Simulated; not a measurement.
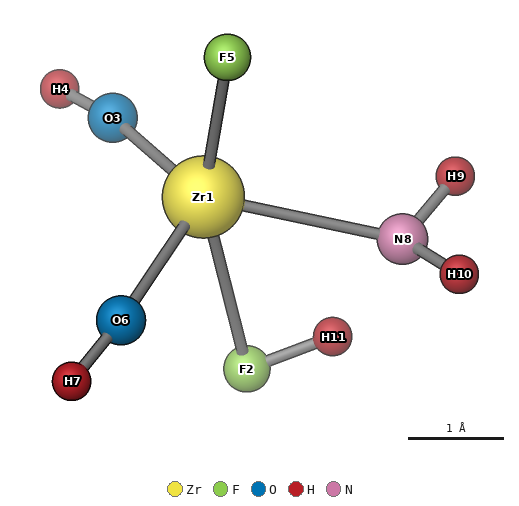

Fig. 1: The input geometry (ball-and-stick view, seen at a tilt; atoms are numbered from 1 in the order of the input). Sticks mark near contacts. Bond lengths as drawn: F–H 1.00 Å, F–Zr 1.92 to 2.41 Å, H–N 1.01 Å, H–O 0.94 Å, N–Zr 2.19 Å and O–Zr 1.92 Å.

# Molecular dynamics, with input and output: ZrNH₅O₂F₂ (part 1 of 3)

System: ZrNH₅O₂F₂.
Method: RHF/def2-SVP.

It belongs to a series of runs on one base structure; here: dynamics from the highest image of the converged band. Figures and captions count atoms from 1; the log counts them from 0 in places.

The input:
```yaml
crystal:
  periodic: [false, false, false]
  atoms:
    - { symbol: Zr, position_ang: [0.398897, 0.216295, -0.21588] }
    - { symbol: F, position_ang: [1.034558, -0.254914, 2.059232] }
    - { symbol: O, position_ang: [2.007221, -0.689906, -0.743036] }
    - { symbol: H, position_ang: [2.732645, -1.248929, -0.953296] }
    - { symbol: F, position_ang: [-0.065743, 1.173199, -1.819003] }
    - { symbol: O, position_ang: [-1.205966, -0.776677, 0.136496] }
    - { symbol: H, position_ang: [-1.908746, -1.374054, 0.315921] }
    - { symbol: "N", position_ang: [0.717501, 1.919912, 1.116983] }
    - { symbol: H, position_ang: [1.495303, 2.542496, 0.961336] }
    - { symbol: H, position_ang: [-0.061464, 2.500368, 1.387327] }
    - { symbol: H, position_ang: [0.996193, 0.740209, 2.018119] }
basis:
  gaussian: { orbitals: def2-SVP }
hamiltonian:
  xc: hf
md:
  timestep: 0.5
  n_steps: 200
  ensemble: nve
  temperature: 300.0
  initial_velocities: maxwell_boltzmann
  seed: 11337
```

Command:
```bash
dft run input.yaml --threads 2 --pin off --max-ram 3072MiB --backend cpu --events-out ev --progress --plain --runs-dir out
```

Output:
```
Engine: dft, x86_64-unknown-linux-gnu
Functional definition: HF
  exchange = exact_x
  correlation = 0
1338 factors; integrals over basis functions are off by at most 3.9e-4 eV
mean field evaluation 1: about -12303.2774 eV, gradient 6.7e1 eV
mean field evaluation 2: about -12303.3902 eV, gradient 6.7e1 eV
mean field evaluation 4: about -12311.3710 eV, gradient 3.6e0 eV
mean field evaluation 8: about -12311.4411 eV, gradient 1.2e-1 eV
mean field -12311.44117198 eV, -452.4371180757 hartree, gradient 8.8e-5 eV, S^2 0.000000; 0 other end points of the search recorded, 0 dependent functions left out
the calculation of the forces begins
reference -12311.44117198 eV, -452.4371180757 hartree; 29, 29 occupied and 97, 97 virtual orbitals, 1338 factors
md step     0: t =     0.00 fs  T =   300.0 K  F+E_penalty+E_count = -12311.44117198 eV  E_kin = 0.349002 eV  conserved = -12311.09216998 eV  (36 SCF iters)
these checks for a lower state are left out or cut short: starts, cluster_reference, orbital_swaps, neighbouring_geometries, increment
1338 factors; integrals over basis functions are off by at most 4.4e-4 eV
mean field evaluation 16: about -12311.4191 eV, gradient 1.8e-3 eV
mean field -12311.41916880 eV, -452.4363094736 hartree, gradient 1.2e-5 eV, S^2 0.000000; 0 other end points of the search recorded, 0 dependent functions left out
the calculation of the forces begins
reference -12311.41916880 eV, -452.4363094736 hartree; 29, 29 occupied and 97, 97 virtual orbitals, 1338 factors
md step     1: t =     0.50 fs  T =   281.9 K  F+E_penalty+E_count = -12311.41916880 eV  E_kin = 0.327935 eV  conserved = -12311.09123349 eV  (38 SCF iters)
[... from here on the SCF iterations and repeated set-up lines of each step are left out, up to the last step ...]
md step     2: t =     1.00 fs  T =   237.8 K  F+E_penalty+E_count = -12311.36607095 eV  E_kin = 0.276670 eV  conserved = -12311.08940111 eV  (38 SCF iters)
md step     3: t =     1.50 fs  T =   191.1 K  F+E_penalty+E_count = -12311.30994518 eV  E_kin = 0.222296 eV  conserved = -12311.08764945 eV  (39 SCF iters)
md step     4: t =     2.00 fs  T =   164.4 K  F+E_penalty+E_count = -12311.27802368 eV  E_kin = 0.191249 eV  conserved = -12311.08677449 eV  (39 SCF iters)
md step     5: t =     2.50 fs  T =   169.2 K  F+E_penalty+E_count = -12311.28397016 eV  E_kin = 0.196815 eV  conserved = -12311.08715507 eV  (39 SCF iters)
md step     6: t =     3.00 fs  T =   200.5 K  F+E_penalty+E_count = -12311.32184558 eV  E_kin = 0.233223 eV  conserved = -12311.08862214 eV  (39 SCF iters)
md step     7: t =     3.50 fs  T =   239.2 K  F+E_penalty+E_count = -12311.36882143 eV  E_kin = 0.278308 eV  conserved = -12311.09051295 eV  (39 SCF iters)
md step     8: t =     4.00 fs  T =   261.3 K  F+E_penalty+E_count = -12311.39579898 eV  E_kin = 0.303929 eV  conserved = -12311.09186956 eV  (38 SCF iters)
md step     9: t =     4.50 fs  T =   250.0 K  F+E_penalty+E_count = -12311.38259719 eV  E_kin = 0.290824 eV  conserved = -12311.09177350 eV  (39 SCF iters)
md step    10: t =     5.00 fs  T =   207.9 K  F+E_penalty+E_count = -12311.33183594 eV  E_kin = 0.241861 eV  conserved = -12311.08997518 eV  (38 SCF iters)
md step    11: t =     5.50 fs  T =   158.3 K  F+E_penalty+E_count = -12311.27167089 eV  E_kin = 0.184124 eV  conserved = -12311.08754651 eV  (38 SCF iters)
md step    12: t =     6.00 fs  T =   131.0 K  F+E_penalty+E_count = -12311.23885225 eV  E_kin = 0.152441 eV  conserved = -12311.08641127 eV  (38 SCF iters)
md step    13: t =     6.50 fs  T =   140.1 K  F+E_penalty+E_count = -12311.25044436 eV  E_kin = 0.162969 eV  conserved = -12311.08747563 eV  (38 SCF iters)
md step    14: t =     7.00 fs  T =   172.9 K  F+E_penalty+E_count = -12311.29073527 eV  E_kin = 0.201104 eV  conserved = -12311.08963108 eV  (38 SCF iters)
md step    15: t =     7.50 fs  T =   202.7 K  F+E_penalty+E_count = -12311.32693857 eV  E_kin = 0.235814 eV  conserved = -12311.09112433 eV  (38 SCF iters)
md step    16: t =     8.00 fs  T =   209.6 K  F+E_penalty+E_count = -12311.33507872 eV  E_kin = 0.243856 eV  conserved = -12311.09122294 eV  (39 SCF iters)
md step    17: t =     8.50 fs  T =   190.7 K  F+E_penalty+E_count = -12311.31212845 eV  E_kin = 0.221830 eV  conserved = -12311.09029878 eV  (39 SCF iters)
md step    18: t =     9.00 fs  T =   156.9 K  F+E_penalty+E_count = -12311.27155584 eV  E_kin = 0.182512 eV  conserved = -12311.08904409 eV  (62 SCF iters)
md step    19: t =     9.50 fs  T =   124.6 K  F+E_penalty+E_count = -12311.23289877 eV  E_kin = 0.144919 eV  conserved = -12311.08797945 eV  (38 SCF iters)
md step    20: t =    10.00 fs  T =   108.0 K  F+E_penalty+E_count = -12311.21311074 eV  E_kin = 0.125670 eV  conserved = -12311.08744065 eV  (38 SCF iters)
md step    21: t =    10.50 fs  T =   114.3 K  F+E_penalty+E_count = -12311.22069421 eV  E_kin = 0.133008 eV  conserved = -12311.08768600 eV  (38 SCF iters)
md step    22: t =    11.00 fs  T =   140.0 K  F+E_penalty+E_count = -12311.25161269 eV  E_kin = 0.162815 eV  conserved = -12311.08879783 eV  (38 SCF iters)
md step    23: t =    11.50 fs  T =   170.4 K  F+E_penalty+E_count = -12311.28860313 eV  E_kin = 0.198218 eV  conserved = -12311.09038549 eV  (38 SCF iters)
md step    24: t =    12.00 fs  T =   186.0 K  F+E_penalty+E_count = -12311.30790218 eV  E_kin = 0.216417 eV  conserved = -12311.09148514 eV  (38 SCF iters)
md step    25: t =    12.50 fs  T =   174.5 K  F+E_penalty+E_count = -12311.29405831 eV  E_kin = 0.202958 eV  conserved = -12311.09110065 eV  (38 SCF iters)
md step    26: t =    13.00 fs  T =   141.8 K  F+E_penalty+E_count = -12311.25416159 eV  E_kin = 0.164906 eV  conserved = -12311.08925598 eV  (38 SCF iters)
md step    27: t =    13.50 fs  T =   110.8 K  F+E_penalty+E_count = -12311.21637145 eV  E_kin = 0.128930 eV  conserved = -12311.08744161 eV  (38 SCF iters)
md step    28: t =    14.00 fs  T =   103.4 K  F+E_penalty+E_count = -12311.20765473 eV  E_kin = 0.120343 eV  conserved = -12311.08731139 eV  (38 SCF iters)
md step    29: t =    14.50 fs  T =   121.4 K  F+E_penalty+E_count = -12311.23001065 eV  E_kin = 0.141194 eV  conserved = -12311.08881650 eV  (38 SCF iters)
md step    30: t =    15.00 fs  T =   146.6 K  F+E_penalty+E_count = -12311.26094793 eV  E_kin = 0.170554 eV  conserved = -12311.09039381 eV  (38 SCF iters)
md step    31: t =    15.50 fs  T =   159.1 K  F+E_penalty+E_count = -12311.27586085 eV  E_kin = 0.185046 eV  conserved = -12311.09081475 eV  (38 SCF iters)
md step    32: t =    16.00 fs  T =   151.9 K  F+E_penalty+E_count = -12311.26676153 eV  E_kin = 0.176663 eV  conserved = -12311.09009840 eV  (38 SCF iters)
md step    33: t =    16.50 fs  T =   132.6 K  F+E_penalty+E_count = -12311.24321538 eV  E_kin = 0.154237 eV  conserved = -12311.08897802 eV  (39 SCF iters)
md step    34: t =    17.00 fs  T =   115.0 K  F+E_penalty+E_count = -12311.22186854 eV  E_kin = 0.133730 eV  conserved = -12311.08813877 eV  (40 SCF iters)
md step    35: t =    17.50 fs  T =   109.9 K  F+E_penalty+E_count = -12311.21576738 eV  E_kin = 0.127860 eV  conserved = -12311.08790721 eV  (39 SCF iters)
md step    36: t =    18.00 fs  T =   120.8 K  F+E_penalty+E_count = -12311.22880838 eV  E_kin = 0.140519 eV  conserved = -12311.08828956 eV  (39 SCF iters)
md step    37: t =    18.50 fs  T =   142.8 K  F+E_penalty+E_count = -12311.25527889 eV  E_kin = 0.166173 eV  conserved = -12311.08910631 eV  (40 SCF iters)
md step    38: t =    19.00 fs  T =   165.5 K  F+E_penalty+E_count = -12311.28265123 eV  E_kin = 0.192580 eV  conserved = -12311.09007108 eV  (39 SCF iters)
md step    39: t =    19.50 fs  T =   176.8 K  F+E_penalty+E_count = -12311.29641443 eV  E_kin = 0.205650 eV  conserved = -12311.09076469 eV  (38 SCF iters)
md step    40: t =    20.00 fs  T =   168.8 K  F+E_penalty+E_count = -12311.28699469 eV  E_kin = 0.196346 eV  conserved = -12311.09064846 eV  (38 SCF iters)
md step    41: t =    20.50 fs  T =   144.7 K  F+E_penalty+E_count = -12311.25780332 eV  E_kin = 0.168347 eV  conserved = -12311.08945604 eV  (38 SCF iters)
md step    42: t =    21.00 fs  T =   120.6 K  F+E_penalty+E_count = -12311.22813127 eV  E_kin = 0.140265 eV  conserved = -12311.08786602 eV  (38 SCF iters)
md step    43: t =    21.50 fs  T =   115.8 K  F+E_penalty+E_count = -12311.22201248 eV  E_kin = 0.134681 eV  conserved = -12311.08733191 eV  (38 SCF iters)
md step    44: t =    22.00 fs  T =   136.2 K  F+E_penalty+E_count = -12311.24701854 eV  E_kin = 0.158489 eV  conserved = -12311.08852927 eV  (38 SCF iters)
md step    45: t =    22.50 fs  T =   167.2 K  F+E_penalty+E_count = -12311.28490056 eV  E_kin = 0.194499 eV  conserved = -12311.09040160 eV  (38 SCF iters)
md step    46: t =    23.00 fs  T =   185.2 K  F+E_penalty+E_count = -12311.30683496 eV  E_kin = 0.215472 eV  conserved = -12311.09136318 eV  (39 SCF iters)
md step    47: t =    23.50 fs  T =   177.1 K  F+E_penalty+E_count = -12311.29683892 eV  E_kin = 0.205982 eV  conserved = -12311.09085702 eV  (40 SCF iters)
md step    48: t =    24.00 fs  T =   147.5 K  F+E_penalty+E_count = -12311.26106918 eV  E_kin = 0.171629 eV  conserved = -12311.08944016 eV  (39 SCF iters)
md step    49: t =    24.50 fs  T =   113.8 K  F+E_penalty+E_count = -12311.22034339 eV  E_kin = 0.132343 eV  conserved = -12311.08799990 eV  (40 SCF iters)
md step    50: t =    25.00 fs  T =    94.1 K  F+E_penalty+E_count = -12311.19666779 eV  E_kin = 0.109477 eV  conserved = -12311.08719067 eV  (39 SCF iters)
md step    51: t =    25.50 fs  T =    99.2 K  F+E_penalty+E_count = -12311.20266674 eV  E_kin = 0.115369 eV  conserved = -12311.08729787 eV  (63 SCF iters)
md step    52: t =    26.00 fs  T =   127.6 K  F+E_penalty+E_count = -12311.23670478 eV  E_kin = 0.148422 eV  conserved = -12311.08828293 eV  (39 SCF iters)
md step    53: t =    26.50 fs  T =   166.5 K  F+E_penalty+E_count = -12311.28346561 eV  E_kin = 0.193660 eV  conserved = -12311.08980514 eV  (39 SCF iters)
md step    54: t =    27.00 fs  T =   196.4 K  F+E_penalty+E_count = -12311.31964089 eV  E_kin = 0.228427 eV  conserved = -12311.09121345 eV  (39 SCF iters)
md step    55: t =    27.50 fs  T =   200.1 K  F+E_penalty+E_count = -12311.32449099 eV  E_kin = 0.232836 eV  conserved = -12311.09165528 eV  (39 SCF iters)
md step    56: t =    28.00 fs  T =   174.0 K  F+E_penalty+E_count = -12311.29294990 eV  E_kin = 0.202419 eV  conserved = -12311.09053135 eV  (39 SCF iters)
md step    57: t =    28.50 fs  T =   133.8 K  F+E_penalty+E_count = -12311.24386507 eV  E_kin = 0.155612 eV  conserved = -12311.08825258 eV  (39 SCF iters)
md step    58: t =    29.00 fs  T =   108.4 K  F+E_penalty+E_count = -12311.21254915 eV  E_kin = 0.126078 eV  conserved = -12311.08647134 eV  (39 SCF iters)
md step    59: t =    29.50 fs  T =   119.5 K  F+E_penalty+E_count = -12311.22579550 eV  E_kin = 0.139004 eV  conserved = -12311.08679196 eV  (39 SCF iters)
md step    60: t =    30.00 fs  T =   163.1 K  F+E_penalty+E_count = -12311.27873017 eV  E_kin = 0.189752 eV  conserved = -12311.08897844 eV  (39 SCF iters)
md step    61: t =    30.50 fs  T =   212.4 K  F+E_penalty+E_count = -12311.33828705 eV  E_kin = 0.247121 eV  conserved = -12311.09116562 eV  (40 SCF iters)
md step    62: t =    31.00 fs  T =   239.4 K  F+E_penalty+E_count = -12311.37032241 eV  E_kin = 0.278495 eV  conserved = -12311.09182732 eV  (40 SCF iters)
md step    63: t =    31.50 fs  T =   233.9 K  F+E_penalty+E_count = -12311.36294871 eV  E_kin = 0.272084 eV  conserved = -12311.09086496 eV  (40 SCF iters)
md step    64: t =    32.00 fs  T =   206.5 K  F+E_penalty+E_count = -12311.32939164 eV  E_kin = 0.240279 eV  conserved = -12311.08911229 eV  (39 SCF iters)
md step    65: t =    32.50 fs  T =   179.3 K  F+E_penalty+E_count = -12311.29606833 eV  E_kin = 0.208577 eV  conserved = -12311.08749093 eV  (40 SCF iters)
md step    66: t =    33.00 fs  T =   173.3 K  F+E_penalty+E_count = -12311.28821384 eV  E_kin = 0.201599 eV  conserved = -12311.08661458 eV  (39 SCF iters)
md step    67: t =    33.50 fs  T =   200.3 K  F+E_penalty+E_count = -12311.31977531 eV  E_kin = 0.233013 eV  conserved = -12311.08676276 eV  (39 SCF iters)
md step    68: t =    34.00 fs  T =   258.5 K  F+E_penalty+E_count = -12311.38868912 eV  E_kin = 0.300752 eV  conserved = -12311.08793760 eV  (39 SCF iters)
md step    69: t =    34.50 fs  T =   332.8 K  F+E_penalty+E_count = -12311.47703883 eV  E_kin = 0.387196 eV  conserved = -12311.08984333 eV  (40 SCF iters)
md step    70: t =    35.00 fs  T =   399.3 K  F+E_penalty+E_count = -12311.55634517 eV  E_kin = 0.464526 eV  conserved = -12311.09181947 eV  (39 SCF iters)
md step    71: t =    35.50 fs  T =   434.6 K  F+E_penalty+E_count = -12311.59854189 eV  E_kin = 0.505612 eV  conserved = -12311.09292978 eV  (38 SCF iters)
md step    72: t =    36.00 fs  T =   428.1 K  F+E_penalty+E_count = -12311.59047710 eV  E_kin = 0.498014 eV  conserved = -12311.09246335 eV  (38 SCF iters)
md step    73: t =    36.50 fs  T =   389.6 K  F+E_penalty+E_count = -12311.54386531 eV  E_kin = 0.453200 eV  conserved = -12311.09066549 eV  (38 SCF iters)
md step    74: t =    37.00 fs  T =   345.3 K  F+E_penalty+E_count = -12311.49045161 eV  E_kin = 0.401721 eV  conserved = -12311.08873044 eV  (38 SCF iters)
md step    75: t =    37.50 fs  T =   323.0 K  F+E_penalty+E_count = -12311.46347480 eV  E_kin = 0.375797 eV  conserved = -12311.08767778 eV  (38 SCF iters)
md step    76: t =    38.00 fs  T =   338.4 K  F+E_penalty+E_count = -12311.48138348 eV  E_kin = 0.393637 eV  conserved = -12311.08774616 eV  (39 SCF iters)
md step    77: t =    38.50 fs  T =   390.2 K  F+E_penalty+E_count = -12311.54296060 eV  E_kin = 0.453989 eV  conserved = -12311.08897190 eV  (39 SCF iters)
md step    78: t =    39.00 fs  T =   461.5 K  F+E_penalty+E_count = -12311.62786049 eV  E_kin = 0.536840 eV  conserved = -12311.09102004 eV  (39 SCF iters)
md step    79: t =    39.50 fs  T =   525.3 K  F+E_penalty+E_count = -12311.70375905 eV  E_kin = 0.611084 eV  conserved = -12311.09267539 eV  (38 SCF iters)
md step    80: t =    40.00 fs  T =   560.1 K  F+E_penalty+E_count = -12311.74441394 eV  E_kin = 0.651556 eV  conserved = -12311.09285838 eV  (39 SCF iters)
md step    81: t =    40.50 fs  T =   561.7 K  F+E_penalty+E_count = -12311.74514330 eV  E_kin = 0.653449 eV  conserved = -12311.09169381 eV  (39 SCF iters)
md step    82: t =    41.00 fs  T =   542.7 K  F+E_penalty+E_count = -12311.72151660 eV  E_kin = 0.631384 eV  conserved = -12311.09013259 eV  (40 SCF iters)
md step    83: t =    41.50 fs  T =   521.5 K  F+E_penalty+E_count = -12311.69574300 eV  E_kin = 0.606678 eV  conserved = -12311.08906531 eV  (39 SCF iters)
md step    84: t =    42.00 fs  T =   511.0 K  F+E_penalty+E_count = -12311.68329145 eV  E_kin = 0.594425 eV  conserved = -12311.08886651 eV  (64 SCF iters)
md step    85: t =    42.50 fs  T =   513.9 K  F+E_penalty+E_count = -12311.68710875 eV  E_kin = 0.597784 eV  conserved = -12311.08932429 eV  (39 SCF iters)
md step    86: t =    43.00 fs  T =   525.4 K  F+E_penalty+E_count = -12311.70094229 eV  E_kin = 0.611192 eV  conserved = -12311.08975070 eV  (39 SCF iters)
md step    87: t =    43.50 fs  T =   541.9 K  F+E_penalty+E_count = -12311.71977304 eV  E_kin = 0.630386 eV  conserved = -12311.08938664 eV  (40 SCF iters)
md step    88: t =    44.00 fs  T =   569.4 K  F+E_penalty+E_count = -12311.75059919 eV  E_kin = 0.662396 eV  conserved = -12311.08820368 eV  (39 SCF iters)
```

Timing: the run behind this (11 atoms in its input) needed 3.3 min of wall time on 2 threads of AMD EPYC 9R45 (Zen 5), with a peak memory of 0.31 GiB. The host was shared, and the program was a development build.
